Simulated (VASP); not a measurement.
# Match the bands to the compounds

ZrS₂ and ZrSe₂ in single layers of one structure, both computed with PBE in VASP. They differ in one element alone, S and Se, which stand in one column of the periodic table. Each panel has its zero at its own valence-band top.

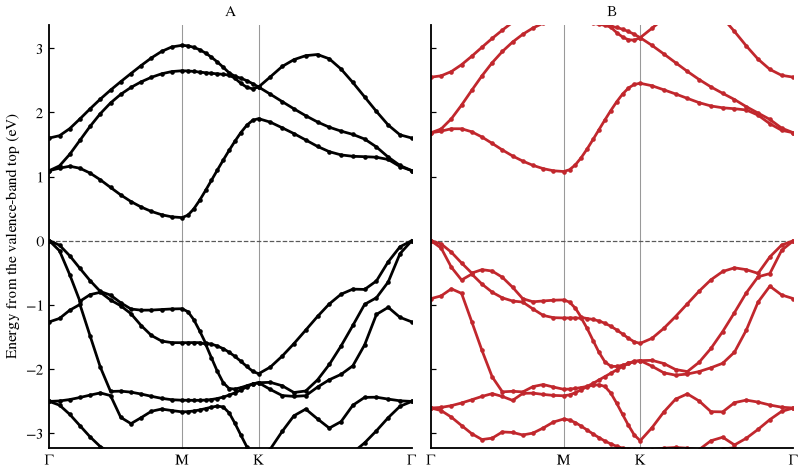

**Which panel shows which compound? The gap falls down the column in these runs.**

A is ZrSe₂ and B is ZrS₂.

| compound | a (Å) | gap on the path (eV) | kind | valence top | conduction bottom |
| --- | --- | --- | --- | --- | --- |
| ZrS₂ | 3.64 | 1.08 | indirect | Γ | M |
| ZrSe₂ | 3.75 | 0.36 | indirect | Γ | M |

Both gaps are indirect on this path. Spin–orbit coupling is left out, which matters most for the heaviest of them.

Run times and hardware (VASP, SCF and bands, PBE+D3(BJ), 3 atoms, k-mesh 9×9×1, cutoff 350 eV), on shared hosts:

| formula | hardware | wall time |
| --- | --- | --- |
| ZrS2 | 4 MPI ranks of AMD EPYC 7R43 (Zen 3) | 23 s |
| ZrSe2 | 4 MPI ranks of Intel Xeon Platinum 8259CL at 2.50GHz (Skylake/Cascade Lake) | 31 s |
